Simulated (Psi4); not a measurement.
# CH$_{4}$Ga: property calculation (part 1 of 2)

CH$_{4}$Ga, multiplicity 2, SMILES [CH3][GaH], computed with CASSCF/DZVP, ROHF (Psi4 1.11).

The geometry comes from this level: PBE0-D4/def2-TZVP.

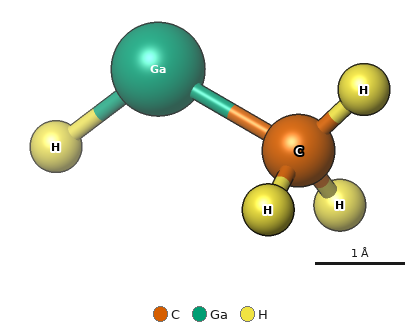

**Figure 1.** The structure as given in the input (ball-and-stick view, seen at a tilt). Sticks mark near contacts. Bond lengths as drawn: C–Ga 1.99 Å, C–H 1.09 Å and Ga–H 1.60 Å.

The input (job.in):
```
memory 1600 MB

molecule m {
  0 2
  C     -0.029300    -0.418300    -0.518000
  Ga     0.685700     0.372600     1.162100
  H      0.574700    -1.243100    -0.892900
  H     -1.046400    -0.775600    -0.328700
  H     -0.085700     0.364700    -1.280300
  H     -0.056900     1.635600     1.811600
  symmetry c1
}

set globals {
  basis               DZVP
  reference           rohf
  scf_type            pk
  restricted_docc     [18]
  mcscf_type          conv
  mcscf_algorithm     ts
  mcscf_maxiter       60
  active              [4]
  num_roots           2
  avg_states          [0, 1]
  nat_orbs            true
  mcscf_r_convergence 0.0001
  mcscf_e_convergence 1e-07
}

result, w = energy('casscf', return_wfn=True)
oeprop(w, 'MBIS_CHARGES', 'WIBERG_LOWDIN_INDICES', 'QUADRUPOLE')
```

Hardware: 1 thread of AMD EPYC (Zen 3), 24 GiB of memory available, shared host.

Launch command:
```bash
psi4 -i job.in -o job.out -n 1
```

Output:
```
Psi4 1.11 release

   => Loading Basis Set <=

    Name: DZVP
    Role: ORBITAL
    Keyword: BASIS

         ---------------------------------------------------------
                                   SCF
                             ROHF Reference
                        1 Threads,   1525 MiB Core
         ---------------------------------------------------------

  ==> Geometry <==

    Molecular point group: c1
    Full point group: C1

    Geometry (in Angstrom), charge = 0, multiplicity = 2:

       Center              X                  Y                   Z               Mass
    ------------   -----------------  -----------------  -----------------  -----------------
         C           -0.574183031288    -0.661288281274    -1.379457163128    12.000000000000
         GA           0.140816968712     0.129611718726     0.300642836872    68.925573500000
         H            0.029816968712    -1.486088281274    -1.754357163128     1.007825032230
         H           -1.591283031288    -1.018588281274    -1.190157163128     1.007825032230
         H           -0.630583031288     0.121711718726    -2.141757163128     1.007825032230
         H           -0.601783031288     1.392611718726     0.950142836872     1.007825032230

  Running in c1 symmetry.

  Rotational constants: A =      3.32114  B =      0.30148  C =      0.29146 [cm^-1]
  Rotational constants: A =  99565.14482  B =   9038.24457  C =   8737.76385 [MHz]
  Nuclear repulsion =   89.871001849893659

  Charge       = 0
  Multiplicity = 2
  Electrons    = 41
  Nalpha       = 21
  Nbeta        = 20

  ==> Algorithm <==

  SCF Algorithm Type is PK.
  DIIS enabled.
  MOM disabled.
  Fractional occupation disabled.
  Guess Type is SAD.
  Energy threshold   = 1.00e-08
  Density threshold  = 1.00e-08
  Integral threshold = 1.00e-12

  ==> Primary Basis <==

  Basis Set: DZVP
    Blend: DZVP
    Number of shells: 25
    Number of basis functions: 49
    Number of Cartesian functions: 52
    Spherical Harmonics?: true
    Max angular momentum: 2

  ==> Integral Setup <==

  Using in-core PK algorithm.
   Calculation information:
      Number of atoms:                   6
      Number of AO shells:              25
      Number of primitives:             66
      Number of atomic orbitals:        52
      Number of basis functions:        49

      Integral cutoff                 1.00e-12
      Number of threads:                 1

  Performing in-core PK
  Using 1501850 doubles for integral storage.
  We computed 51941 shell quartets total.
  Whereas there are 52975 unique shell quartets.

  ==> DiskJK: Disk-Based J/K Matrices <==

    J tasked:                  Yes
    K tasked:                  Yes
    wK tasked:                  No
    Memory [MiB]:             1144
    Schwarz Cutoff:          1E-12

  Minimum eigenvalue in the overlap matrix is 1.3368371952E-02.
  Reciprocal condition number of the overlap matrix is 2.7213140427E-03.
    Using symmetric orthogonalization.

  ==> Pre-Iterations <==

  SCF Guess: Superposition of Atomic Densities via on-the-fly atomic UHF (no occupation information).

   -------------------------
    Irrep   Nso     Nmo
   -------------------------
     A         49      49
   -------------------------
    Total      49      49
   -------------------------

  ==> Iterations <==

                        Total Energy        Delta E     RMS |[F,P]|

   @ROHF iter SAD: -1957.76237666441148   -1.95776e+03   0.00000e+00
   @ROHF iter   1: -1962.35858135829221   -4.59620e+00   1.31478e-02 DIIS
   @ROHF iter   2: -1962.85698014129457   -4.98399e-01   3.90925e-03 DIIS
   @ROHF iter   3: -1962.90109038261653   -4.41102e-02   5.65559e-04 DIIS
   @ROHF iter   4: -1962.90340792331654   -2.31754e-03   1.72795e-04 DIIS
   @ROHF iter   5: -1962.90361994642944   -2.12023e-04   5.41862e-05 DIIS
   @ROHF iter   6: -1962.90363178890175   -1.18425e-05   1.33629e-05 DIIS
   @ROHF iter   7: -1962.90363264477128   -8.55870e-07   2.72420e-06 DIIS
   @ROHF iter   8: -1962.90363270888520   -6.41139e-08   6.42465e-07 DIIS
   @ROHF iter   9: -1962.90363271265642   -3.77122e-09   1.25687e-07 DIIS
   @ROHF iter  10: -1962.90363271279648   -1.40062e-10   2.12438e-08 DIIS
   @ROHF iter  11: -1962.90363271280103   -4.54747e-12   5.49179e-09 DIIS
  Energy and wave function converged.

  ==> Post-Iterations <==

    Orbital Energies [Eh]
    ---------------------

    Doubly Occupied:

       1A   -378.926919     2A    -48.266778     3A    -42.624301
       4A    -42.622565     5A    -42.621443     6A    -11.200192
       7A     -6.467221     8A     -4.562418     9A     -4.557217
      10A     -4.556468    11A     -1.242367    12A     -1.239208
      13A     -1.237258    14A     -1.234751    15A     -1.231154
      16A     -0.922684    17A     -0.557258    18A     -0.549308
      19A     -0.534325    20A     -0.402779

    Singly Occupied:

      21A     -0.110783

    Virtual:

      22A      0.040422    23A      0.106868    24A      0.146406
      25A      0.214537    26A      0.260568    27A      0.271397
      28A      0.313004    29A      0.334157    30A      0.344373
      31A      0.390732    32A      0.435437    33A      0.442794
      34A      0.481815    35A      0.491815    36A      0.499986
      37A      0.508795    38A      0.608907    39A      0.822152
      40A      1.126626    41A      1.132176    42A      1.170258
      43A      1.220871    44A      1.372062    45A      1.583982
      46A      1.592622    47A      1.859671    48A      2.223343
      49A      2.224017

    Final Occupation by Irrep:
              A
    DOCC [    20 ]
    SOCC [     1 ]
    NA   [    21 ]
    NB   [    20 ]

  @ROHF Final Energy: -1962.90363271280103

   => Energetics <=

    Nuclear Repulsion Energy =             89.8710018498936591
    One-Electron Energy =               -2914.1444343947205198
    Two-Electron Energy =                 861.3697998320260467
    Total Energy =                      -1962.9036327128007997

Computation Completed

Properties will be evaluated at   0.000000,   0.000000,   0.000000 [a0]

Properties computed using the SCF density matrix

 Multipole Moments:

 ------------------------------------------------------------------------------------
     Multipole            Electronic (a.u.)      Nuclear  (a.u.)        Total (a.u.)
 ------------------------------------------------------------------------------------

 L = 1.  Multiply by 2.5417464519 to convert [e a0] to [Debye]
 Dipole X            :          3.5639042           -3.5405990            0.0233053
 Dipole Y            :          1.6360547           -1.7765684           -0.1405138
 Dipole Z            :          5.7080554           -5.8448165           -0.1367611
 Magnitude           :                                                    0.1974610

 ------------------------------------------------------------------------------------

	total time  =          0 seconds =       0.00 minutes
 MINTS: Wrapper to libmints.

   Calculation information:
      Number of threads:                 1
      Number of atoms:                   6
      Number of AO shells:              25
      Number of SO shells:              25
      Number of primitives:             66
      Number of atomic orbitals:        52
      Number of basis functions:        49

      Number of irreps:                  1
      Integral cutoff                 1.00e-12
      Number of functions per irrep: [  49 ]

 OEINTS: Overlap, kinetic, potential, dipole, and quadrupole integrals
         stored in file 35.

      Computing two-electron integrals...done
      Computed 676263 non-zero two-electron integrals.
        Stored in file 33.

 MINTS: Wrapper to libmints.

   Calculation information:
      Number of threads:                 1
      Number of atoms:                   6
      Number of AO shells:              25
      Number of SO shells:              25
      Number of primitives:             66
      Number of atomic orbitals:        52
      Number of basis functions:        49

      Number of irreps:                  1
      Integral cutoff                 1.00e-12
      Number of functions per irrep: [  49 ]

 OEINTS: Overlap, kinetic, potential, dipole, and quadrupole integrals
         stored in file 35.

      Computing two-electron integrals...done
      Computed 676263 non-zero two-electron integrals.
        Stored in file 33.

         ---------------------------------------------------------
                Multi-Configurational Self-Consistent Field
                            (a 'D E T C I' module)

         ---------------------------------------------------------

Warning: iopen=0,opentype!=closed. Making iopen=1

   ==> Parameters <==

    EX LEVEL       =        5      H0 BLOCKSIZE  =     1000
    VAL EX LEVEL   =        0      H0 GUESS SIZE =     1000
    H0COUPLINGSIZE =        0      H0 COUPLING   =       NO
    MAXITER        =       12      NUM PRINT     =       20
    NUM ROOTS      =        2      ICORE         =        1
    PRINT LVL      =        1      FCI           =      YES
    R CONV         = 1.00e-07      MIXED         =      YES
    E CONV         = 1.00e-06      MIXED4        =      YES
    R4S            =       NO      REPL OTF      =       NO
    DIAG METHOD    =      SEM      FOLLOW ROOT   =        0
    PRECONDITIONER = DAVIDSON      UPDATE        = DAVIDSON
    S              =   0.5000      Ms0           =       NO
    GUESS VECTOR   =  H0BLOCK      OPENTYPE      = HIGHSPIN
    COLLAPSE SIZE  =        1      HD AVG        = EVANGELISTI
    MAX NUM VECS   =       26      REF SYM       =     AUTO
    IOPEN        =      YES

    EX ALLOW       =  1  1  1  1  1
    STATE AVERAGE  =  0(0.50)  1(0.50)

   ==> CI Orbital and Space information <==

   ------------------------------------
               Space    Total     A
   ------------------------------------
                 Nso       49    49
                 Nmo       49    49
               Ndocc       20    20
               Nsocc        1     1
   ------------------------------------
               MCSCF Spaces
   ------------------------------------
         Frozen DOCC        0     0
     Restricted DOCC       18    18
              Active        4     4
     Restricted UOCC       27    27
         Frozen UOCC        0     0
   ------------------------------------

   ==> Setting up CI strings <==

    There are 4 alpha and 6 beta strings
    The CI space requires 24 (2.40E+01) determinants and 1 blocks

   ==> Setting up MCSCF integrals <==

  Using in-core PK algorithm.
   Calculation information:
      Number of atoms:                   6
      Number of AO shells:              25
      Number of primitives:             66
      Number of atomic orbitals:        52
      Number of basis functions:        49

      Integral cutoff                 1.00e-12
      Number of threads:                 1

  Performing in-core PK
  Using 1501850 doubles for integral storage.
  We computed 51941 shell quartets total.
  Whereas there are 52975 unique shell quartets.

  ==> DiskJK: Disk-Based J/K Matrices <==

    J tasked:                  Yes
    K tasked:                  Yes
    wK tasked:                  No
    Memory [MiB]:             1220
    Schwarz Cutoff:          1E-12

   ==> Starting MCSCF iterations <==
```

Cost: the Psi4 run behind this (6 atoms in its input) took 12 s on one thread of AMD EPYC 7B13 (Zen 3). The machine was shared with other jobs.
